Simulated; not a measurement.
# Squeezing and shearing (14,0) carbon nanotube bundle (112 atoms)

Aim: relax (14,0) carbon nanotube bundle (112 atoms), then change its volume and shape to read moduli from the stress.

Calculated with an electronic-structure code; Kohn-Sham DFT, PBE+D4, PAW (set soft_2), plane waves.

## Step 1: Starting point

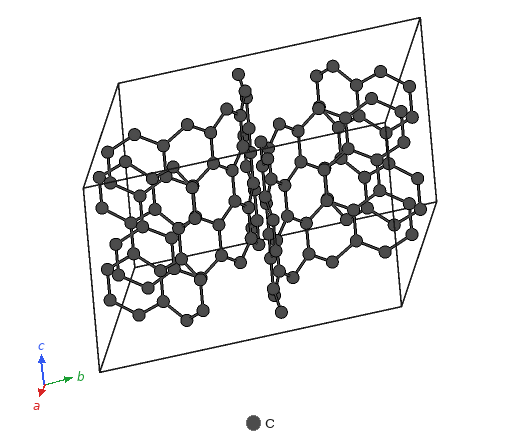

The starting structure, seen from the side, with the c axis up (carbon dark grey). Some periodic images of atoms are drawn too.

The cell holds 112 atoms: 112 C. Cell: a = 14.263 Å, b = 14.263 Å, c = 8.371 Å, α = 90.0°, β = 90.0°, γ = 120.0°. It derives from C (graphene). Graphene sheet (a = 2.46 Å) rolled into a (14,0) tube of diameter 10.96 Å, 2 periods, hexagonal bundle with 3.3 Å between walls; minimised with a classical potential (one cell length free).

## Step 2: Single point at the start

A single point comes first, to see the forces before anything moves.

Contents of input.yaml:

```yaml
crystal:
  lattice:
    - [14.26259, 0.0, 0.0]
    - [-7.1313, 12.35177, 0.0]
    - [0.0, 0.0, 8.37084]
  atoms:
    - { symbol: C, position: [0.38032, 0.0, 0.17549] }
    - { symbol: C, position: [0.42017, 0.09803, 0.09254] }
    - { symbol: C, position: [0.43906, 0.19131, 0.17547] }
    - { symbol: C, position: [0.43559, 0.27496, 0.09255] }
    - { symbol: C, position: [0.42017, 0.09803, 0.42548] }
    - { symbol: C, position: [0.43906, 0.19131, 0.34255] }
    - { symbol: C, position: [0.40992, 0.3446, 0.17548] }
    - { symbol: C, position: [0.36387, 0.39709, 0.09253] }
    - { symbol: C, position: [0.43559, 0.27496, 0.42547] }
    - { symbol: C, position: [0.40992, 0.3446, 0.34254] }
    - { symbol: C, position: [0.29994, 0.43015, 0.17547] }
    - { symbol: C, position: [0.22072, 0.44143, 0.09255] }
    - { symbol: C, position: [0.36387, 0.39709, 0.42549] }
    - { symbol: C, position: [0.29994, 0.43015, 0.34255] }
    - { symbol: C, position: [0.1302, 0.43015, 0.17547] }
    - { symbol: C, position: [0.03321, 0.39709, 0.09253] }
    - { symbol: C, position: [0.22072, 0.44143, 0.42547] }
    - { symbol: C, position: [0.1302, 0.43015, 0.34255] }
    - { symbol: C, position: [0.93468, 0.3446, 0.17548] }
    - { symbol: C, position: [0.83937, 0.27496, 0.09255] }
    - { symbol: C, position: [0.03321, 0.39709, 0.42549] }
    - { symbol: C, position: [0.93468, 0.3446, 0.34254] }
    - { symbol: C, position: [0.75225, 0.19131, 0.17547] }
    - { symbol: C, position: [0.67786, 0.09803, 0.09254] }
    - { symbol: C, position: [0.83937, 0.27496, 0.42547] }
    - { symbol: C, position: [0.75225, 0.19131, 0.34255] }
    - { symbol: C, position: [0.61968, 0.0, 0.17549] }
    - { symbol: C, position: [0.57983, 0.90197, 0.09254] }
    - { symbol: C, position: [0.67786, 0.09803, 0.42548] }
    - { symbol: C, position: [0.61968, 0.0, 0.34253] }
    - { symbol: C, position: [0.56094, 0.80869, 0.17547] }
    - { symbol: C, position: [0.56441, 0.72504, 0.09255] }
    - { symbol: C, position: [0.57983, 0.90197, 0.42548] }
    - { symbol: C, position: [0.56094, 0.80869, 0.34255] }
    - { symbol: C, position: [0.59008, 0.6554, 0.17548] }
    - { symbol: C, position: [0.63613, 0.60291, 0.09253] }
    - { symbol: C, position: [0.56441, 0.72504, 0.42547] }
    - { symbol: C, position: [0.59008, 0.6554, 0.34254] }
    - { symbol: C, position: [0.70006, 0.56985, 0.17547] }
    - { symbol: C, position: [0.77928, 0.55857, 0.09255] }
    - { symbol: C, position: [0.63613, 0.60291, 0.42549] }
    - { symbol: C, position: [0.70006, 0.56985, 0.34255] }
    - { symbol: C, position: [0.8698, 0.56985, 0.17547] }
    - { symbol: C, position: [0.96679, 0.60291, 0.09253] }
    - { symbol: C, position: [0.77928, 0.55857, 0.42547] }
    - { symbol: C, position: [0.8698, 0.56985, 0.34255] }
    - { symbol: C, position: [0.06532, 0.6554, 0.17548] }
    - { symbol: C, position: [0.16063, 0.72504, 0.09255] }
    - { symbol: C, position: [0.96679, 0.60291, 0.42549] }
    - { symbol: C, position: [0.06532, 0.6554, 0.34254] }
    - { symbol: C, position: [0.24775, 0.80869, 0.17547] }
    - { symbol: C, position: [0.32214, 0.90197, 0.09254] }
    - { symbol: C, position: [0.16063, 0.72504, 0.42547] }
    - { symbol: C, position: [0.24775, 0.80869, 0.34255] }
    - { symbol: C, position: [0.32214, 0.90197, 0.42548] }
    - { symbol: C, position: [0.38032, 0.0, 0.34253] }
    - { symbol: C, position: [0.38032, 0.0, 0.67549] }
    - { symbol: C, position: [0.42017, 0.09803, 0.59254] }
    - { symbol: C, position: [0.43906, 0.19131, 0.67547] }
    - { symbol: C, position: [0.43559, 0.27496, 0.59255] }
    - { symbol: C, position: [0.42017, 0.09803, 0.92548] }
    - { symbol: C, position: [0.43906, 0.19131, 0.84255] }
    - { symbol: C, position: [0.40992, 0.3446, 0.67548] }
    - { symbol: C, position: [0.36387, 0.39709, 0.59253] }
    - { symbol: C, position: [0.43559, 0.27496, 0.92547] }
    - { symbol: C, position: [0.40992, 0.3446, 0.84254] }
    - { symbol: C, position: [0.29994, 0.43015, 0.67547] }
    - { symbol: C, position: [0.22072, 0.44143, 0.59255] }
    - { symbol: C, position: [0.36387, 0.39709, 0.92549] }
    - { symbol: C, position: [0.29994, 0.43015, 0.84255] }
    - { symbol: C, position: [0.1302, 0.43015, 0.67547] }
    - { symbol: C, position: [0.03321, 0.39709, 0.59253] }
    - { symbol: C, position: [0.22072, 0.44143, 0.92547] }
    - { symbol: C, position: [0.1302, 0.43015, 0.84255] }
    - { symbol: C, position: [0.93468, 0.3446, 0.67548] }
    - { symbol: C, position: [0.83937, 0.27496, 0.59255] }
    - { symbol: C, position: [0.03321, 0.39709, 0.92549] }
    - { symbol: C, position: [0.93468, 0.3446, 0.84254] }
    [... 28 atom lines left out ...]
    - { symbol: C, position: [0.24775, 0.80869, 0.67547] }
    - { symbol: C, position: [0.32214, 0.90197, 0.59254] }
    - { symbol: C, position: [0.16063, 0.72504, 0.92547] }
    - { symbol: C, position: [0.24775, 0.80869, 0.84255] }
    - { symbol: C, position: [0.32214, 0.90197, 0.92548] }
    - { symbol: C, position: [0.38032, 0.0, 0.84253] }
kpoints:
  mp_grid: { grid: [1, 1, 2] }
hamiltonian:
  xc: pbe
  dispersion: d4
scf:
  occupations: { method: gaussian, width: 0.025 }
output:
  forces: true
```

Command:

```bash
$ dft run input.yaml --threads 8 --pin off --max-ram 15872MiB --backend cpu --events-out ev --progress --plain --runs-dir out
```

Numbers of over 12 decimals in the logs are rounded to 6 here.

Log:

```text
Warning: the atoms were moved onto the symmetric positions of the space group found under crystal.symmetry.tolerance 1.0e-5 (fractional; no operation is sought that the atoms, as they stand in a round, miss by more than twice it, and no atom is moved by as much as it), and the run uses the moved positions. [...]
[...]
Pseudopotentials: kind: paw
Pseudopotential: C, paw, valence charge 4, recommended cutoff 420 eV (normal), C.paw
[... 5 lines on functional and potentials left out ...]
Crystal: 112 atoms, lattice volume = 1474.676 Å³
Basis set: ecut = 420 eV, 28809 PW (Γ), exchange–correlation on 192×192×120 points (8 copies of the dense FFT grid, shifted against one another)
Bands: 336, of which v1, the nominal top of the filled ones, is band 224 counted from 1 (223 counted from 0)
Symmetry: 16 space group operations
Space group: Cmmm (ITA 65), of the structure as read, at distance tolerance 1.1e-4 Å
k-points: 2
[... 3 lines on functional and potentials left out ...]
Initial density: superposition of atomic densities (neutral atoms: chi_scale 0, normalization atom), corrected by the library's trained network
Initial wavefunctions: pseudopotential atomic-orbital guess
[...]
SCF iter   1: F=—  HF=-28110.324778 eV  |F-HF|=—  |Δ(HF+E_count)|=         —  Δρ=4.17e-3  dr2=5.04e-1  ethr=1.77e-3  ⟨swp⟩=8.0  Hψ=3403  notcnv=0  defer=162
preconditioner: auto → Resta (q_TF=auto, 2.237 Å⁻¹)  ε∞=2.8  [insulator: Δε(μ)=0.557 eV  Ē_g=15.452 eV  σ=0.025 eV  W_gap=1.00  n_scr=268 (ndim 8)  ℏωp=20.5 eV  f_vac=0.342  D(μ)=0.00/eV (n_scr^D=0)  ε∞_Penn≈2.8  vacuum switching on, ρ_ref=1.7e-2 e/Å³]
SCF iter   2: F=—  HF=-28110.263736 eV  |F-HF|=—  |Δ(HF+E_count)|=   6.10e-2  Δρ=1.77e-3  dr2=4.84e-2  ethr=1.12e-4  ⟨swp⟩=2.0  Hψ=986  notcnv=0  defer=212
SCF iter   3: F=—  HF=-28110.274469 eV  |F-HF|=—  |Δ(HF+E_count)|=   1.07e-2  Δρ=6.24e-4  dr2=8.87e-3  ethr=1.08e-5  ⟨swp⟩=2.0  Hψ=811  notcnv=0  defer=60
automatic band count: iteration 3 solves 260 bands in place of 336: the levels show a gap, and the empty bands left out lie too high to hold charge; the band table lists the bands solved (type scf.n_extra_bands for more)
SCF iter   4: F=—  HF=-28110.279133 eV  |F-HF|=—  |Δ(HF+E_count)|=   4.66e-3  Δρ=2.96e-4  dr2=4.45e-3  ethr=1.98e-6  ⟨swp⟩=2.0  Hψ=801  notcnv=0  defer=60
SCF iter   5: F=—  HF=-28110.280579 eV  |F-HF|=—  |Δ(HF+E_count)|=   1.45e-3  Δρ=1.30e-4  dr2=8.66e-4  ethr=9.92e-7  ⟨swp⟩=2.0  Hψ=710  notcnv=0  defer=60
SCF iter   6: F=—  HF=-28110.280609 eV  |F-HF|=—  |Δ(HF+E_count)|=   2.94e-5  Δρ=4.62e-5  dr2=4.25e-5  ethr=1.93e-7  ⟨swp⟩=2.0  Hψ=693  notcnv=0  defer=60
SCF iter   7: F=—  HF=-28110.281473 eV  |F-HF|=—  |Δ(HF+E_count)|=   8.64e-4  Δρ=1.09e-5  dr2=3.71e-6  ethr=9.49e-9  ⟨swp⟩=2.0  Hψ=930  notcnv=0  defer=60
SCF iter   8: F=—  HF=-28110.281475 eV  |F-HF|=—  |Δ(HF+E_count)|=   1.44e-6  Δρ=3.49e-6  dr2=1.69e-7  ethr=8.28e-10  ⟨swp⟩=2.0  Hψ=756  notcnv=0  defer=60
SCF iter   9: F=-28110.281475 eV  HF=-28110.281475 eV  |F-HF|=2.22e-9  |Δ(HF+E_count)|=   2.92e-7  Δρ=8.12e-7  dr2=1.28e-8  ethr=2.23e-11  ⟨swp⟩=4.0  Hψ=1872  notcnv=0
SCF 1 converged in 9 iterations: F = -28110.281475 eV  dr2 = 1.28e-8
[...]
SCF converged after 9 iterations
Free energy (F): -28110.281475 eV
Harris-Foulkes:  -28110.281475 eV  (|F-HF|=2.22e-9)
Internal energy: -28110.281475 eV  (E = F + TS)
E sigma→0 (E₀):  -28110.281475 eV
Fermi energy:    3.570944 eV
--- Per-component energies (eV) ---
[...]
Σ components = -28110.281475   (vs F -28110.281475, Δ=0.00e0)
--- Forces (eV/Å), atoms counted from 1 ---
  atom   1  C      0.19211618     0.00000004     0.13659067
  atom   2  C      0.17440540     0.05778449    -0.08686079
  atom   3  C      0.18840820     0.06668883     0.11716531
  atom   4  C      0.16311469     0.13471299    -0.17562239
[...]
atom 112  C      0.19211618     0.00000004    -0.13659067
  max |Σ_I F_I| component: 3.28e-15 eV/Å
```

The job ended after 10 s (8 threads of Arm Neoverse V2, shared host; peak memory 4.8 GiB; 77 s of CPU time).

The program notes that positions were snapped to a detected symmetry.

The r.m.s. force at the start is 0.14 eV/Å.

## Step 3: Cell and atoms relaxed

Cell and atoms are freed together, to release stress as well as forces.

Contents of input.yaml:

```yaml
crystal:
  lattice:
    - [14.26259, 0.0, 0.0]
    - [-7.1313, 12.35177, 0.0]
    - [0.0, 0.0, 8.37084]
  atoms:
    [... the 112 atom lines of step 2 ...]
kpoints:
  mp_grid: { grid: [1, 1, 2] }
hamiltonian:
  xc: pbe
  dispersion: d4
scf:
  occupations: { method: gaussian, width: 0.025 }
output:
  forces: true
relax:
  f_tol: 0.05
  max_steps: 150
  cell: {}
```

Log:

```text
[...]
Crystal: 112 atoms, lattice volume = 1474.676 Å³
Basis set: ecut = 420 eV, 28809 PW (Γ), exchange–correlation on 192×192×120 points (8 copies of the dense FFT grid, shifted against one another)
Bands: 336, of which v1, the nominal top of the filled ones, is band 224 counted from 1 (223 counted from 0)
Symmetry: 16 space group operations
[...]
k-points: 2
[...]
SCF iter   1: F=—  HF=-28110.324770 eV  |F-HF|=—  |Δ(HF+E_count)|=         —  Δρ=4.17e-3  dr2=5.04e-1  ethr=1.77e-3  ⟨swp⟩=8.0  Hψ=3403  notcnv=0  defer=162
[...]
SCF iter   8: F=—  HF=-28110.281475 eV  |F-HF|=—  |Δ(HF+E_count)|=   1.77e-6  Δρ=3.27e-6  dr2=1.80e-7  ethr=7.50e-10  ⟨swp⟩=2.0  Hψ=756  notcnv=0  defer=212
SCF iter   9: F=-28110.281475 eV  HF=-28110.281475 eV  |F-HF|=6.91e-11  |Δ(HF+E_count)|=   2.56e-7  Δρ=7.53e-7  dr2=1.18e-8  ethr=2.23e-11  ⟨swp⟩=4.0  Hψ=1970  notcnv=0
SCF 1 converged in 9 iterations: F = -28110.281475 eV  dr2 = 1.18e-8
[...]
relax step   1: F+E_penalty+E_count = -28110.28147505 eV  Δ(F+E_penalty+E_count) = +0.000e0 eV  max|allowed force component| = 2.001e-1 eV/Å  Δτ_max = 0.0000 Å  P = +8.737 GPa  Ω = 1474.676 Å³  (9 SCF iters, dr2 threshold 1.00e-7 eV, accepted)
[... from here on, the SCF cycles and remarks between the steps are left out ...]
relax step   2: F+E_penalty+E_count = -28112.06682094 eV  Δ(F+E_penalty+E_count) = -1.785e0 eV  max|allowed force component| = 1.442e-1 eV/Å  Δτ_max = 0.1950 Å  P = +3.198 GPa  Ω = 1425.404 Å³  energy of the carried Pulay correction = +1.111e-1 eV  (8 SCF iters, dr2 threshold 1.12e-5 eV, accepted)
relax step   3: F+E_penalty+E_count = -28112.33160447 eV  Δ(F+E_penalty+E_count) = -2.648e-1 eV  max|allowed force component| = 8.589e-2 eV/Å  Δτ_max = 0.1109 Å  P = +0.347 GPa  Ω = 1488.330 Å³  energy of the carried Pulay correction = -3.013e-2 eV  (8 SCF iters, dr2 threshold 1.12e-5 eV, accepted)
relax step   4: F+E_penalty+E_count = -28112.36024712 eV  Δ(F+E_penalty+E_count) = -2.864e-2 eV  max|allowed force component| = 6.096e-2 eV/Å  Δτ_max = 0.0234 Å  P = +0.042 GPa  Ω = 1483.828 Å³  energy of the carried Pulay correction = -2.023e-2 eV  (7 SCF iters, dr2 threshold 8.55e-7 eV, accepted)
relax step   5: F+E_penalty+E_count = -28112.37494622 eV  Δ(F+E_penalty+E_count) = -1.470e-2 eV  max|allowed force component| = 2.912e-2 eV/Å  Δτ_max = 0.0234 Å  P = -0.043 GPa  Ω = 1480.102 Å³  energy of the carried Pulay correction = -1.201e-2 eV  (7 SCF iters, dr2 threshold 3.70e-7 eV, accepted)
relax step   6: F+E_penalty+E_count = -28112.37303755 eV  Δ(F+E_penalty+E_count) = +1.909e-3 eV  max|allowed force component| = 7.752e-2 eV/Å  Δτ_max = 0.0103 Å  P = -0.011 GPa  Ω = 1480.607 Å³  energy of the carried Pulay correction = -1.312e-2 eV  (8 SCF iters, dr2 threshold 9.73e-8 eV, rejected (line search))
relax step   7: F+E_penalty+E_count = -28112.37673529 eV  Δ(F+E_penalty+E_count) = -1.789e-3 eV  max|allowed force component| = 1.324e-2 eV/Å  Δτ_max = 0.0045 Å  P = -0.029 GPa  Ω = 1480.223 Å³  energy of the carried Pulay correction = -1.228e-2 eV  (9 SCF iters, accepted)
relax step   8: F+E_penalty+E_count = -28112.37721998 eV  Δ(F+E_penalty+E_count) = -4.847e-4 eV  max|allowed force component| = 3.190e-3 eV/Å  Δτ_max = 0.0055 Å  P = -0.006 GPa  Ω = 1480.261 Å³  energy of the carried Pulay correction = -1.236e-2 eV  (7 SCF iters, dr2 threshold 2.23e-8 eV, accepted)
relax step   9: F+E_penalty+E_count = -28112.40355926 eV  Δ(F+E_penalty+E_count) = -2.634e-2 eV  max|allowed force component| = 4.924e-3 eV/Å  Δτ_max = 0.0000 Å  P = +0.028 GPa  Ω = 1480.261 Å³  stress off target by 8.47e-2 GPa  SCF on the basis re-selected at this cell (its energy is not comparable with the rows above)  (7 SCF iters)
relax step  10: F+E_penalty+E_count = -28112.40736657 eV  Δ(F+E_penalty+E_count) = -3.807e-3 eV  max|allowed force component| = 7.091e-3 eV/Å  Δτ_max = 0.0134 Å  P = -0.008 GPa  Ω = 1480.192 Å³  energy of the carried Pulay correction = +1.544e-5 eV  (8 SCF iters, dr2 threshold 1.80e-8 eV, accepted)
relax step  11: F+E_penalty+E_count = -28112.41011861 eV  Δ(F+E_penalty+E_count) = -2.752e-3 eV  max|allowed force component| = 7.316e-3 eV/Å  Δτ_max = 0.0000 Å  P = -0.006 GPa  Ω = 1480.192 Å³  stress off target by 3.68e-2 GPa  SCF on the basis re-selected at this cell (its energy is not comparable with the rows above)  (6 SCF iters)
[...]
SCF converged after 6 iterations
Free energy (F): -28112.410119 eV
[...]
Internal energy: -28112.410119 eV  (E = F + TS)
E sigma→0 (E₀):  -28112.410119 eV
Fermi energy:    3.487908 eV
[...]
Σ components = -28112.410119   (vs F -28112.410119, Δ=0.00e0)
--- Forces (eV/Å), atoms counted from 1 ---
  atom   1  C     -0.00139619    -0.00000000     0.00603407
  atom   2  C     -0.00167591     0.00135372     0.00172609
  atom   3  C      0.00061352    -0.00064460     0.00227003
  atom   4  C     -0.00187063     0.00322362     0.00667714
[...]
atom 112  C     -0.00139619    -0.00000000    -0.00603407
  max |Σ_I F_I| component: 6.94e-18 eV/Å
--- Stress (GPa, compression-positive) ---
        0.023499       0.000000      -0.000000
        0.000000      -0.036840       0.000000
       -0.000000       0.000000      -0.004337
  P = ⅓ Tr σ = -0.0059 GPa (-0.059 kbar)
--- Relaxed structure (9 steps of the walk, 8 accepted, 2 SCFs on fresh bases) ---
  F+E_penalty+E_count = -28112.41011861 eV   max|allowed force component| = 7.316e-3 eV/Å   (the final SCF, on the basis selected at the relaxed cell)
  cell:  # Å, volume = 1480.1918 Å³
    - [14.481794, 2.9311171296854982e-6, 0.0]
    - [-7.240899, 11.988001, 0.0]
    - [0.0, 0.0, 8.526069]
  atoms:
    - { symbol: C, position: [0.386210, -3.164157748917443e-18, 0.175755] }
    - { symbol: C, position: [0.427876, 0.102261, 0.092352] }
    - { symbol: C, position: [0.447562, 0.199087, 0.175706] }
    - { symbol: C, position: [0.443180, 0.284789, 0.092202] }
[...]
- { symbol: C, position: [0.386210, -3.164157748917443e-18, 0.842265] }
```

It took 2.2 min on 8 threads; peak memory 4.9 GiB.

The relaxation converged after 9 steps, with a largest force component of 0.0073 eV/Å.

(Continued in part 2 of 3.)

[Logs are printed without paths, hosts, clocks, repeated set-up lines and the standing remarks that a program may print on its own settings, such as how far it seeks lower states.]

[Hosts, paths, dates, database ids (printed as entryN), source tags and the programs' standing remarks are cut or masked in the printed files.]
